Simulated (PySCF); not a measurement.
Excited-state calculation, with input and output: C5H13PSi

System: C5H13PSi.
Method: TDDFT mPW1PW91/def2-SVP, vertical, gas phase, core orbitals frozen in the response (PySCF 2.14.0).

The geometry comes from this level: GFN2-xTB. It belongs to a series of runs on one base structure; here: mPW1PW91/def2-SVP; 3 states; guess huckel.

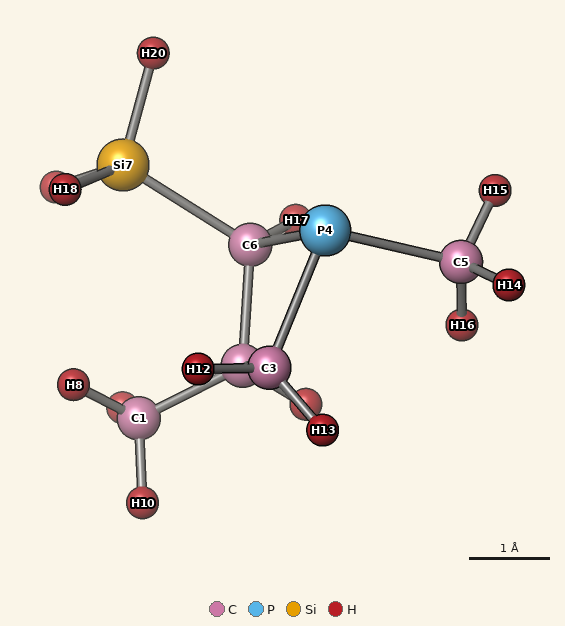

Fig. 1: The input geometry (ball-and-stick view, seen at a tilt; atoms are numbered from 1 in the order of the input). Bond lengths as drawn: C–C 1.52 to 1.54 Å, C–H 1.09 to 1.10 Å, C–P 1.86 to 1.88 Å, C–Si 1.90 Å and H–Si 1.46 to 1.47 Å.

Key numbers

```json
{"quantity": "outcome", "value": "converged"}
{"quantity": "total energy", "value": "−828.826529 hartree"}
{"quantity": "HOMO", "value": "−6.38 eV"}
{"quantity": "LUMO", "value": "0.90 eV"}
{"quantity": "dipole moment", "value": "1.87 D"}
{"quantity": "mean polarisability", "value": "96.74 a.u."}
{"quantity": "lowest singlet excitation", "value": "6.08 eV"}
{"quantity": "hardware", "value": "1 CPU thread, shared host"}
{"quantity": "wall time", "value": "56 s"}
{"quantity": "peak memory", "value": "0.7 GiB"}
```

Settings chosen away from the usual ones: mPW1PW91/def2-SVP; 3 states; guess huckel.

Input file
```
{"job": {"kind": "uv", "xc": "mPW1PW91", "basis": "def2-SVP", "nstates": 3, "ntriplets": 2, "tda": false, "scf": {"guess": "huckel"}}, "charge": 0, "multiplicity": 1}
C     -2.039798    -0.393392    -0.726296
C     -0.550066    -0.581343    -0.497274
C     -0.160976    -1.071987     0.903975
P      1.352983     0.030719     0.955162
C      2.542221    -1.056788     0.030467
C      0.330229     0.684203    -0.486047
Si    -0.482039     2.327531     0.018826
H     -2.464799     0.269550     0.023834
H     -2.223729     0.033946    -1.709798
H     -2.551052    -1.353172    -0.666709
H     -0.179713    -1.281369    -1.253848
H     -0.879774    -0.750629     1.659198
H      0.014432    -2.141859     1.014325
H      2.964619    -1.779589     0.727653
H      3.351519    -0.434377    -0.349292
H      2.069589    -1.582538    -0.796149
H      0.909970     0.826824    -1.401397
H     -1.166024     2.195302     1.306948
H     -1.434993     2.755627    -1.009097
H      0.592251     3.314020     0.143999
```

The first line tells a small driver script what to run in PySCF; the rest is the geometry in Å.

Launched with:
```bash
OMP_NUM_THREADS=1 python <driver script> task.json out
```

Log
```
final grid: 149728 points
cycle   1  E = -826.2207661094  dE = -5.780e-01  |g| = 3.101e+00  |ddm| = 6.022e+00
cycle   2  E = -816.3257409863  dE =  9.895e+00  |g| = 5.334e+00  |ddm| = 3.206e+01
cycle   3  E = -828.2215480593  dE = -1.190e+01  |g| = 1.399e+00  |ddm| = 3.187e+01
cycle   4  E = -828.7852210944  dE = -5.637e-01  |g| = 3.825e-01  |ddm| = 3.063e+00
cycle   5  E = -828.8180336383  dE = -3.281e-02  |g| = 1.711e-01  |ddm| = 6.709e-01
cycle   6  E = -828.8260901120  dE = -8.056e-03  |g| = 3.932e-02  |ddm| = 2.954e-01
cycle   7  E = -828.8264928589  dE = -4.027e-04  |g| = 1.154e-02  |ddm| = 7.696e-02
cycle   8  E = -828.8265268512  dE = -3.399e-05  |g| = 2.767e-03  |ddm| = 1.389e-02
cycle   9  E = -828.8265287347  dE = -1.883e-06  |g| = 6.776e-04  |ddm| = 4.127e-03
cycle  10  E = -828.8265288494  dE = -1.147e-07  |g| = 2.502e-04  |ddm| = 1.247e-03
cycle  11  E = -828.8265288667  dE = -1.730e-08  |g| = 5.476e-05  |ddm| = 3.660e-04
cycle  12  E = -828.8265288674  dE = -7.271e-10  |g| = 1.891e-05  |ddm| = 8.738e-05
converged SCF energy = -828.8265288674

Static polarisability (au): isotropic 96.735, principal 82.580 95.945 111.679

Singlet excitations
state   eV       nm        f      main configurations
  1   6.0844    203.8   0.04540   H->L 0.95
  2   6.4724    191.6   0.03643   H->L+1 0.92
  3   6.7377    184.0   0.02956   H->L+2 0.97

Triplet excitations (Tamm-Dancoff, eV): 4.7721 5.4285
```

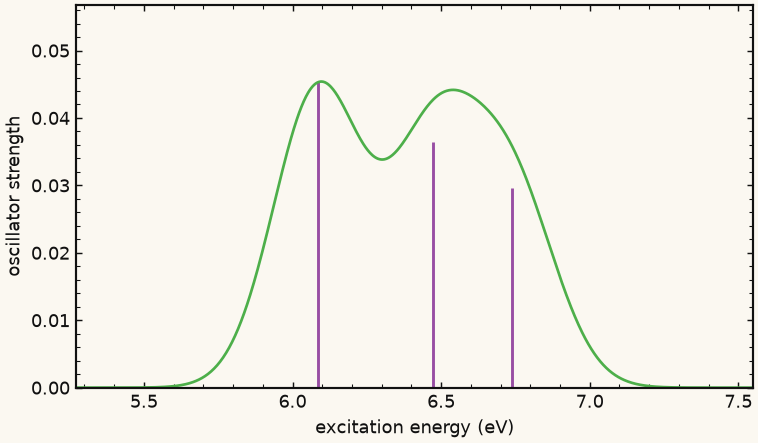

Fig. 2: Computed excitations as sticks (degenerate states added up, dark ones marked on the axis), with a Gaussian envelope of 0.35 eV full width at half maximum, scaled to the tallest. Of the 3 states the lowest lies at 6.08 eV (f = 0.045); the strongest line is at 6.08 eV, or 204 nm (f = 0.045).

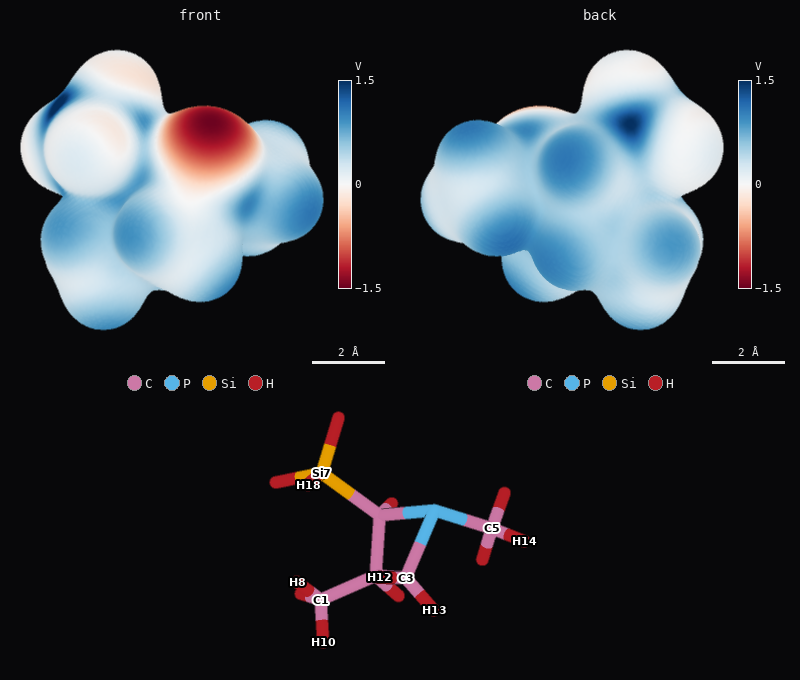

Fig. 3: The electrostatic potential painted on the density surface at 0.004 e/bohr³, seen at a tilt and from behind; the colour scale runs from red (negative) to blue (positive). The bare structure is drawn below in the same view.

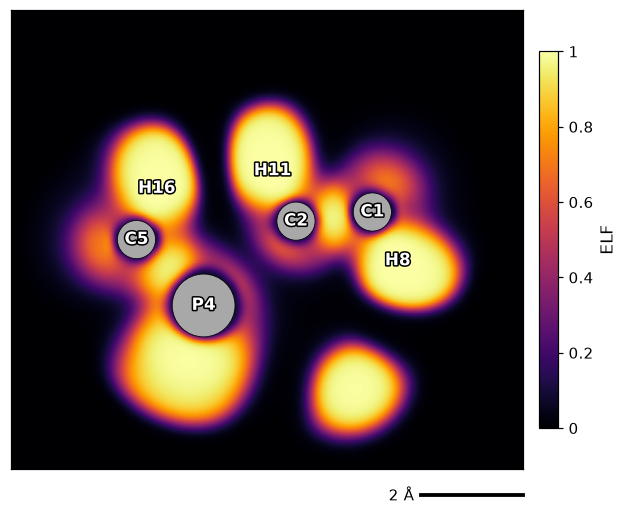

Fig. 4: ELF on the plane of atoms C1, C2 and H11. Grey discs, where drawn, cover atomic cores. The section cuts through C, P and H sites. C–C (1.52 Å): the ELF peaks at about 0.95 between the atoms, as expected for localised, shared-pair bonding. C–H (1.09 Å): the ELF climbs to about 1 towards the hydrogen, as it does in any bond to H; a covalent bond by its length.

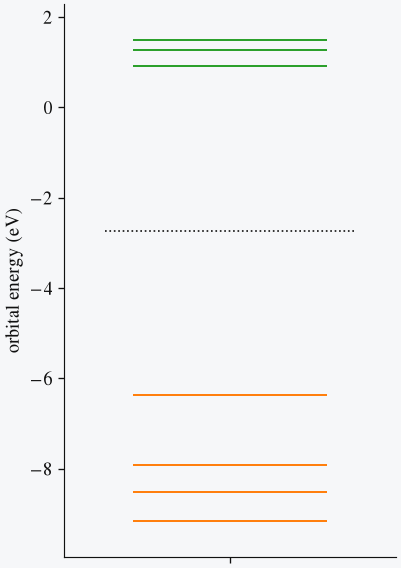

Fig. 5: Orbital energies near the frontier; the dotted line parts filled from empty levels, and levels within 0.02 eV of each other stand side by side. Highest filled −6.38 eV, lowest empty 0.90 eV, 7.28 eV apart.

Hardware used: one thread of Intel Xeon at 2.7 GHz. The machine was shared with other jobs.
